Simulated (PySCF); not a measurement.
Property calculation of C₂H₄ClNSi

The run: property calculation of C₂H₄ClNSi. Method and program: CCSD/3-21G, RHF (PySCF 2.14.0).

The geometry comes from this level: PBE0-D4/def2-TZVP.

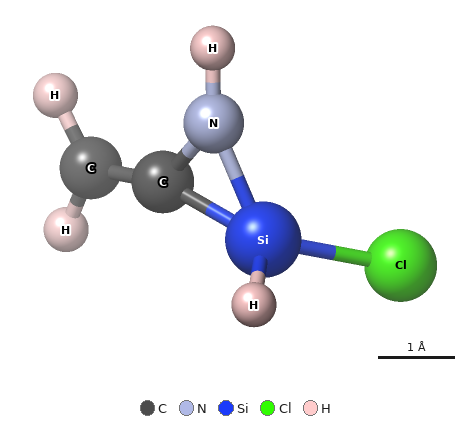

Fig. 1: The structure (ball-and-stick view, seen at a tilt).

### Input file (job.py)
```python
import numpy
from pyscf import gto, scf, cc, lo

molecule = gto.Mole()
molecule.atom = '''
C      2.823818     0.047810    -1.703399
C      0.775733    -0.029669    -0.265695
N     -0.980201    -1.873852     0.502667
Si    -1.863270     0.971886     1.640471
Cl    -4.872848     2.845172     0.145887
H      3.829152     1.806956    -1.964559
H      3.542292    -1.623653    -2.650530
H     -1.210937    -3.655486    -0.123210
H     -1.876687     1.423720     4.386243
'''
molecule.basis = '3-21g'
molecule.max_memory = 1860
molecule.verbose = 3
molecule.unit = 'bohr'
molecule.build()

mf = molecule.RHF()
mf.conv_tol = 1e-10
mf.kernel()
if not mf.converged:
    mf = mf.newton().run(mf.mo_coeff, mf.mo_occ)

mycc = cc.CCSD(mf)
mycc.kernel()
e_tot = mycc.e_tot
print('E(%s) = %.9f' % ('CCSD', e_tot))
mf.analyze()
quad = mf.quad_moment()
occ = mf.mo_coeff[:, mf.mo_occ > 0]
iaos = lo.vec_lowdin(lo.iao.iao(molecule, occ), mf.get_ovlp())
c = iaos.T @ mf.get_ovlp() @ occ
pop_iao, q_iao = scf.hf.mulliken_pop(lo.iao.reference_mol(molecule), (c * mf.mo_occ[mf.mo_occ > 0]) @ c.T, numpy.eye(c.shape[0]), verbose=0)
print('IAO charges', numpy.round(q_iao, 4))
dm_corr = mycc.make_rdm1(ao_repr=True)
dip_corr = mf.dip_moment(molecule, dm_corr)
```

Launch command:
```bash
OMP_NUM_THREADS=1 python job.py
```

### What the program printed
```
converged SCF energy = -876.434341955513
E(CCSD) = -876.8610434967793  E_corr = -0.4267015412664252
E(CCSD) = -876.861043497
**** MO energy ****
MO #1   energy= -104.111586226207  occ= 2
MO #2   energy= -68.3996712447273  occ= 2
MO #3   energy= -15.4979954346304  occ= 2
MO #4   energy= -11.2300814643891  occ= 2
MO #5   energy= -11.1549053165376  occ= 2
MO #6   energy= -10.5082643301125  occ= 2
MO #7   energy= -7.97146752698322  occ= 2
MO #8   energy= -7.9673705992105   occ= 2
MO #9   energy= -7.9672660083901   occ= 2
MO #10  energy= -6.20378335517614  occ= 2
MO #11  energy= -4.30219541178775  occ= 2
MO #12  energy= -4.29943303537675  occ= 2
MO #13  energy= -4.29736334708159  occ= 2
MO #14  energy= -1.244331206622    occ= 2
MO #15  energy= -1.12507537251926  occ= 2
MO #16  energy= -0.991319619339627 occ= 2
MO #17  energy= -0.826341037315089 occ= 2
MO #18  energy= -0.707673784068191 occ= 2
MO #19  energy= -0.652105965193333 occ= 2
MO #20  energy= -0.602801653127352 occ= 2
MO #21  energy= -0.575888999855409 occ= 2
MO #22  energy= -0.533941551614055 occ= 2
MO #23  energy= -0.497958071246813 occ= 2
MO #24  energy= -0.484584124991106 occ= 2
MO #25  energy= -0.472008474814652 occ= 2
MO #26  energy= -0.42371090952069  occ= 2
MO #27  energy= -0.32086984864037  occ= 2
MO #28  energy= 0.122732145509422  occ= 0
MO #29  energy= 0.149139465097665  occ= 0
MO #30  energy= 0.191739532508296  occ= 0
MO #31  energy= 0.227841026644956  occ= 0
MO #32  energy= 0.298769414209049  occ= 0
MO #33  energy= 0.307277583440135  occ= 0
MO #34  energy= 0.316246102359123  occ= 0
MO #35  energy= 0.35650515037827   occ= 0
MO #36  energy= 0.384928883146151  occ= 0
MO #37  energy= 0.453802980146162  occ= 0
MO #38  energy= 0.483870264916187  occ= 0
MO #39  energy= 0.522965400805827  occ= 0
MO #40  energy= 0.584174831437636  occ= 0
MO #41  energy= 0.650950922993563  occ= 0
MO #42  energy= 0.767214154705418  occ= 0
MO #43  energy= 0.822906488381026  occ= 0
MO #44  energy= 0.864000086778736  occ= 0
MO #45  energy= 0.953669367025984  occ= 0
MO #46  energy= 0.997637949214643  occ= 0
MO #47  energy= 1.02647663690465   occ= 0
MO #48  energy= 1.10389681990387   occ= 0
MO #49  energy= 1.14704279236807   occ= 0
MO #50  energy= 1.16248849298985   occ= 0
MO #51  energy= 1.307799664214     occ= 0
MO #52  energy= 1.34144685865283   occ= 0
MO #53  energy= 1.34824706882514   occ= 0
MO #54  energy= 1.43419858308982   occ= 0
MO #55  energy= 1.44681770696978   occ= 0
MO #56  energy= 1.4754480748878    occ= 0
MO #57  energy= 1.56673629526548   occ= 0
MO #58  energy= 1.68821779656007   occ= 0
MO #59  energy= 1.83281086693915   occ= 0
MO #60  energy= 2.11169605168513   occ= 0
MO #61  energy= 2.80270642739218   occ= 0
 ** Mulliken atomic charges  **
charge of    0C =     -0.30362
charge of    1C =     -0.08440
charge of    2N =     -0.57624
charge of    3Si =      0.92090
charge of    4Cl =     -0.30831
charge of    5H =      0.10368
charge of    6H =      0.09990
charge of    7H =      0.23558
charge of    8H =     -0.08750
Dipole moment(X, Y, Z, Debye):  0.79146, -1.21811,  1.12395
Traceless quadrupole moment (Debye*A):

IAO charges [-0.3864 -0.1191 -0.6648  1.0367 -0.318   0.1463  0.1396  0.2794 -0.1138]
Dipole moment(X, Y, Z, Debye):  0.72776, -1.48499,  0.85974
```

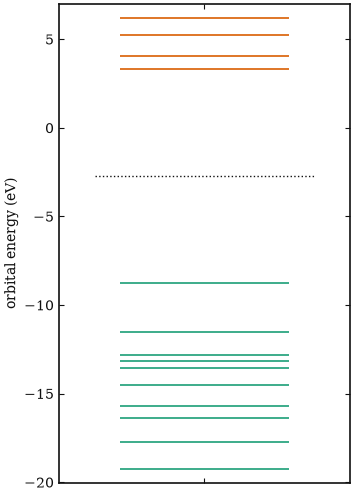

Fig. 2: Orbital energies near the frontier (SCF reference); the dotted line parts filled from empty levels, and levels within 0.02 eV of each other stand side by side. Highest filled −8.73 eV, lowest empty 3.34 eV, 12.07 eV apart.

### Key numbers

| quantity | value |
| --- | --- |
| outcome | converged |
| total energy | −876.861043 hartree |
| SCF energy | −876.434342 hartree |
| correlation energy | −0.426702 hartree |
| basis functions | 61 |
| T1 diagnostic | 0.010 |
| HOMO of the SCF reference | −8.73 eV |
| LUMO of the SCF reference | 3.34 eV |
| hardware | 1 thread of Arm Neoverse V2, 24 GiB of memory available, shared host |
| wall time | 28 s |
| peak memory | 0.31 GiB |
